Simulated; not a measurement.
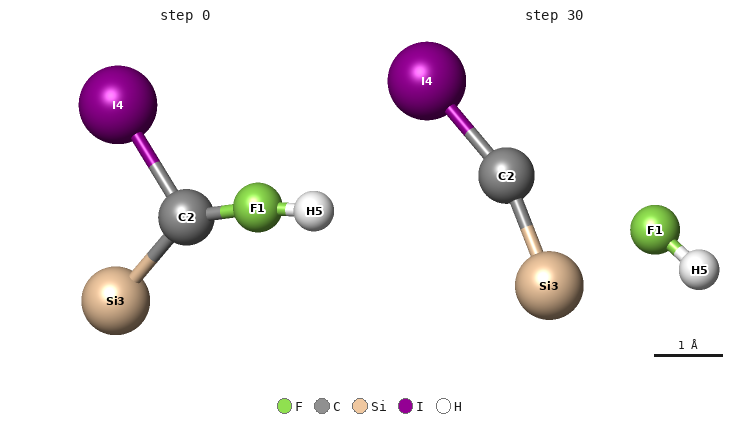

The structure of CHFISi (charge +1) before (left) and after (right) a relaxation, at one scale.

Style: ball-and-stick. Shown at a tilt.



Level of theory: RKS PBE-D4/def2-SVP. Settings: force threshold 0.03 eV/Å; at most 250 steps.

What changed between the two?

After 25 accepted moves (30 points after the start) the energy has fallen by 70.1 kcal/mol. The largest force component goes from 10 to 0.0051 eV/Å. The line search rejected the trial steps at points 18, 22, 23, 26, 27 of the run, counted from 0. The forces were under the threshold at step 21 (counted from 0), but the run went on from there. The atom that moves furthest after the best rigid fit is Si3 (1.18 Å). By element the largest moves are Si 1.18 Å, C 1.09 Å, I 1.07 Å, H 0.92 Å, F 0.56 Å. Near-neighbour distances that change, for instance: F1–I4 2.920 → 4.527 Å, F1–C2 1.256 → 2.720 Å, F1–Si3 2.954 → 2.070 Å, Si3–I4 2.902 → 3.662 Å. Bonds break, among them: F1–C2 (1.26 → 2.72 Å). Bond angles that change, for instance: Si3–C2–I4 95.2° → 159.2°.

The run behind this (5 atoms in its input) took 41 s on 2 threads of Arm Neoverse V2. Launch command: `dft run in.yaml --threads 2 --pin off --events-out ev --progress --plain --max-ram 4352MiB`. The host was shared, so the time is rough. The program was a development build.
